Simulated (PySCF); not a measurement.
## Run report: C₂H₉FGeS, geometry relaxation

C₂H₉FGeS, SMILES [F][GeH3].CSC, computed with PBE0-D3(BJ)/def2-SVPD geometry optimisation, gas phase (PySCF 2.14.0).

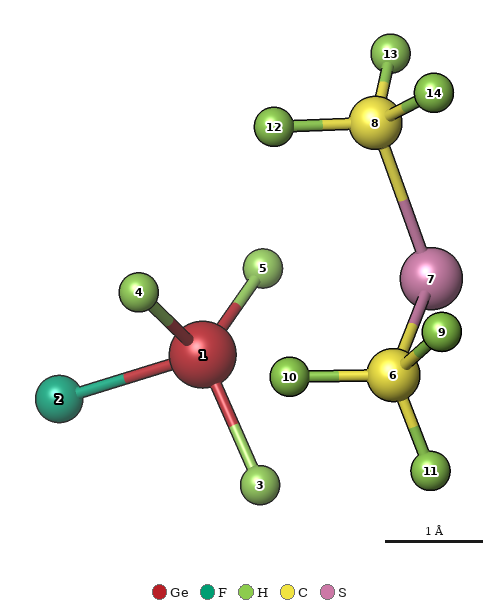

The starting structure (ball-and-stick view, seen at a tilt; atoms are numbered from 1 in the order of the input). Sticks mark near contacts. Bond lengths as drawn: C–H 1.06 to 1.12 Å, C–S 1.81 to 1.82 Å, F–Ge 1.76 Å and Ge–H 1.46 to 1.51 Å.

The input
```
{"job": {"xc": "PBE0", "basis": "def2-SVPD", "d3": "d3bj", "grid": 2, "kind": "geom", "shake": 0.01}, "charge": 0, "multiplicity": 1, "parts": [{"atoms": "0-4", "charge": 0, "multiplicity": 1}, {"atoms": "5-13", "charge": 0, "multiplicity": 1}]}
Ge    -0.649257    -0.350778     0.916844
F      0.662988     0.789634     0.660709
H     -0.770259    -0.941510    -0.451069
H     -1.702604     0.670594     1.252990
H     -0.130083    -1.156618     2.015920
C     -4.012068    -1.369657    -0.001501
S     -2.981939    -2.092334     1.318562
C     -3.724935    -1.247728     2.734691
H     -5.057106    -1.565567     0.229289
H     -3.825316    -0.307292    -0.059525
H     -3.726682    -1.865431    -0.914452
H     -3.647667    -0.175661     2.626226
H     -3.223043    -1.562622     3.611351
H     -4.798924    -1.545011     2.827833
```

The first line tells a small driver script what to run in PySCF; the rest is the geometry in Å.

Run as:
```bash
OMP_NUM_THREADS=1 python <driver script> task.json out
```

Log
```
step   0  E = -2655.58445280  max force = 0.026661
step   1  E = -2655.59057630  max force = 0.010846
step   2  E = -2655.59123192  max force = 0.004941
step   3  E = -2655.59121703  max force = 0.001841
step   4  E = -2655.59133666  max force = 0.000412
step   5  E = -2655.59134665  max force = 0.000127
optimisation converged
```

Trajectory as extended XYZ (Å, eV, eV/Å), 6 frames, from step=0 to step=5
```
14
Properties=species:S:1:pos:R:3:forces:R:3 step=0 energy=-72262.13365
Ge   -0.6493   -0.3508    0.9168   -0.5445   0.6566  -0.5573
F     0.6630    0.7896    0.6607    0.8580   0.5377  -0.1505
H    -0.7703   -0.9415   -0.4511   -0.1075  -0.4588  -0.5773
H    -1.7026    0.6706    1.2530   -0.6431   0.1847   0.2126
H    -0.1301   -1.1566    2.0159    0.4447  -0.9308   1.0670
C    -4.0121   -1.3697   -0.0015    0.3306  -0.4949   0.9885
S    -2.9819   -2.0923    1.3186   -0.2222   0.1848  -0.0887
C    -3.7249   -1.2477    2.7347   -1.3710  -0.5117  -1.1177
H    -5.0571   -1.5656    0.2293   -0.3451  -0.0413  -0.0546
H    -3.8253   -0.3073   -0.0595    0.0689   0.6436  -0.1433
H    -3.7267   -1.8654   -0.9144    0.1106  -0.2207  -0.6408
H    -3.6477   -0.1757    2.6262    0.0666   0.6513  -0.0607
H    -3.2230   -1.5626    3.6113    0.7868  -0.4138   1.1940
H    -4.7989   -1.5450    2.8278    0.5672   0.2133  -0.0711
14
Properties=species:S:1:pos:R:3:forces:R:3 step=1 energy=-72262.30028
Ge   -0.6392   -0.3521    0.9023    0.3243   0.4100  -0.1726
F     0.7495    0.7935    0.6308   -0.5577  -0.4777   0.1047
H    -0.7895   -1.0381   -0.4762    0.0546   0.1216   0.2284
H    -1.7852    0.6295    1.2629    0.2238  -0.1646  -0.0499
H    -0.1240   -1.2418    2.0463   -0.0301   0.1087  -0.1027
C    -4.0185   -1.3624    0.0258   -0.0472   0.0300  -0.0685
S    -3.0190   -2.0880    1.3355    0.0090  -0.0178   0.0214
C    -3.7367   -1.2417    2.7552    0.2376   0.1177   0.0233
H    -5.0852   -1.5597    0.2038    0.0243   0.0065  -0.0273
H    -3.8469   -0.2767   -0.0447   -0.0115  -0.0460   0.0060
H    -3.7212   -1.8353   -0.9202   -0.0037   0.0259   0.0430
H    -3.6281   -0.1502    2.6561   -0.0152  -0.0511  -0.0135
H    -3.1900   -1.5691    3.6488    0.0082  -0.0153  -0.0100
H    -4.7905   -1.5037    2.8689   -0.2164  -0.0479   0.0177
14
Properties=species:S:1:pos:R:3:forces:R:3 step=2 energy=-72262.31812
Ge   -0.6460   -0.3512    0.8985    0.2541   0.1293   0.0047
F     0.7277    0.7723    0.6294   -0.1249  -0.1011   0.0118
H    -0.7692   -1.0373   -0.4650   -0.0528   0.0013  -0.0018
H    -1.7631    0.6315    1.2724   -0.0455  -0.0241  -0.0236
H    -0.1225   -1.2264    2.0389   -0.0231  -0.0184   0.0198
C    -4.0261   -1.3616    0.0207   -0.0170   0.0128  -0.0001
S    -3.0293   -2.0901    1.3339    0.0017  -0.0069  -0.0077
C    -3.7353   -1.2408    2.7582   -0.0078   0.0156   0.0058
H    -5.0930   -1.5633    0.1866   -0.0013  -0.0038  -0.0062
H    -3.8577   -0.2763   -0.0435   -0.0054  -0.0030   0.0050
H    -3.7183   -1.8279   -0.9236    0.0107   0.0028   0.0031
H    -3.6237   -0.1514    2.6564   -0.0101  -0.0043  -0.0034
H    -3.1835   -1.5720    3.6473    0.0003  -0.0094  -0.0088
H    -4.7966   -1.4997    2.8785    0.0213   0.0091   0.0016
14
Properties=species:S:1:pos:R:3:forces:R:3 step=3 energy=-72262.31772
Ge   -0.6217   -0.3506    0.9104   -0.0654   0.0244  -0.0816
F     0.7360    0.7700    0.6291    0.0501   0.0153   0.0108
H    -0.7948   -1.0236   -0.4502    0.0569  -0.0852  -0.0625
H    -1.7664    0.6088    1.2454   -0.0366   0.0669   0.0946
H    -0.1142   -1.2298    2.0530   -0.0010  -0.0119   0.0196
C    -4.0334   -1.3580    0.0172    0.0164   0.0019   0.0216
S    -3.0362   -2.0894    1.3291   -0.0157  -0.0267   0.0134
C    -3.7339   -1.2382    2.7567   -0.0578  -0.0197  -0.0063
H    -5.0998   -1.5668    0.1752   -0.0067  -0.0068   0.0024
H    -3.8701   -0.2721   -0.0395   -0.0004   0.0150   0.0013
H    -3.7166   -1.8171   -0.9273    0.0078   0.0012  -0.0131
H    -3.6191   -0.1496    2.6549   -0.0013   0.0120   0.0010
H    -3.1793   -1.5741    3.6422   -0.0017  -0.0005  -0.0016
H    -4.7969   -1.4926    2.8818    0.0556   0.0142   0.0001
14
Properties=species:S:1:pos:R:3:forces:R:3 step=4 energy=-72262.32097
Ge   -0.6306   -0.3491    0.9027    0.0137   0.0189  -0.0212
F     0.7342    0.7680    0.6284    0.0118   0.0042  -0.0015
H    -0.7789   -1.0356   -0.4581    0.0005  -0.0173  -0.0053
H    -1.7646    0.6206    1.2614   -0.0109   0.0003   0.0122
H    -0.1201   -1.2268    2.0470   -0.0115  -0.0114   0.0120
C    -4.0325   -1.3584    0.0193    0.0023  -0.0002   0.0044
S    -3.0375   -2.0923    1.3310   -0.0059  -0.0048   0.0021
C    -3.7355   -1.2390    2.7570   -0.0014   0.0002  -0.0015
H    -5.0992   -1.5677    0.1760   -0.0018  -0.0031  -0.0030
H    -3.8694   -0.2720   -0.0353   -0.0027   0.0039   0.0034
H    -3.7146   -1.8156   -0.9261    0.0035   0.0054  -0.0050
H    -3.6199   -0.1503    2.6543   -0.0007   0.0021   0.0004
H    -3.1816   -1.5745    3.6430   -0.0004   0.0013   0.0010
H    -4.7972   -1.4920    2.8820    0.0035   0.0004   0.0021
14
Properties=species:S:1:pos:R:3:forces:R:3 step=5 energy=-72262.32124
Ge   -0.6288   -0.3488    0.9006    0.0062   0.0047  -0.0053
F     0.7378    0.7664    0.6277    0.0037  -0.0007  -0.0018
H    -0.7763   -1.0398   -0.4587   -0.0004  -0.0049   0.0031
H    -1.7639    0.6203    1.2609    0.0000  -0.0042  -0.0003
H    -0.1241   -1.2277    2.0473   -0.0065  -0.0034   0.0038
C    -4.0336   -1.3567    0.0199   -0.0020  -0.0005   0.0032
S    -3.0410   -2.0937    1.3318   -0.0014  -0.0006  -0.0024
C    -3.7366   -1.2384    2.7579    0.0023   0.0029  -0.0024
H    -5.1004   -1.5698    0.1715   -0.0004  -0.0013  -0.0032
H    -3.8734   -0.2695   -0.0288   -0.0027   0.0019   0.0031
H    -3.7109   -1.8082   -0.9267    0.0032   0.0052  -0.0010
H    -3.6186   -0.1500    2.6545   -0.0013   0.0008   0.0011
H    -3.1827   -1.5745    3.6437    0.0000   0.0010   0.0007
H    -4.7985   -1.4889    2.8842   -0.0007  -0.0007   0.0012
```

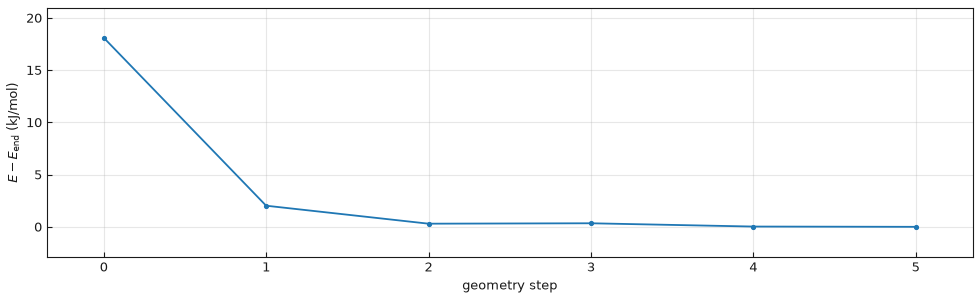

Progress of the relaxation, step by step (steps are counted from 0).

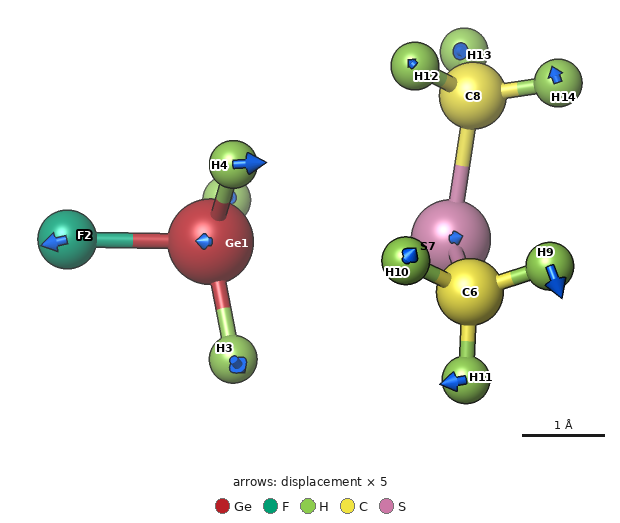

The starting structure with the displacements as blue arrows, magnified 5 times (ball-and-stick view, seen at a tilt). The two geometries are laid on each other by the best rigid fit. The atom that moves furthest after the best rigid fit is H9 (0.091 Å). Largest moves by element: H 0.091 Å, F 0.070 Å, Ge 0.045 Å, S 0.037 Å, C 0.014 Å. Among the contacts that change: Ge1–H5 1.458 → 1.530 Å, C8–H13 1.058 → 1.097 Å, Ge1–H3 1.495 → 1.532 Å, Ge1–H4 1.505 → 1.535 Å. Among the angles that change: F2–Ge1–H4 96.6° → 102.0°, H3–Ge1–H5 120.0° → 115.9°, S7–C6–H9 108.5° → 110.8°. The energy falls by 18.1 kJ/mol in 5 geometry steps. The largest force component goes from 1.4 to 0.0065 eV/Å. (Atoms are counted from 1 in the order of the input.)

Summary

- outcome: converged
- total energy: −2655.591347 hartree
- dipole moment: 4.81 D
- point group: C1
- hardware: 1 CPU thread, shared host
- wall time: 3.1 min
- peak memory: 0.92 GiB

Hardware: one thread of AMD EPYC 7R43. The machine was shared with other jobs.
